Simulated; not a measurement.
```sh
dft run in.yaml --threads 2 --pin off --events-out ev --progress --plain --max-ram 4352MiB
```

```yaml
crystal:
  periodic: [false, false, false]
  atoms:
    - {symbol: O, position_ang: [-1.226981, -1.207064, 1.269544]}
    - {symbol: Al, position_ang: [-0.390408, -0.343194, 0.164961]}
    - {symbol: O, position_ang: [0.986155, 0.723899, 0.420486]}
    - {symbol: H, position_ang: [-0.654742, -0.280537, -1.449515]}
    - {symbol: H, position_ang: [1.285974, 1.106897, -0.405477]}
basis:
  gaussian: {orbitals: "def2-TZVPPD.json"}
total_charge: -1
correlation: {method: ccsd_t}
```

Work out the structure from the coordinates.

Formula AlH₂O₂⁻. The point group is Cs. All atoms lie on one plane. Coordination: 1 Al trigonal planar; 1 O bent.

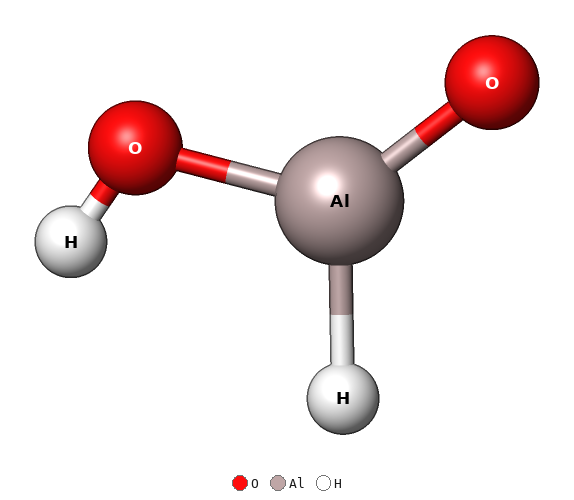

A run of the CCSD(T)/def2-TZVPPD calculation behind this (5 atoms in its input) took 33 s of wall time on 2 threads of Intel Xeon at 2.5 GHz. The host was shared with other jobs. The program was a development build.
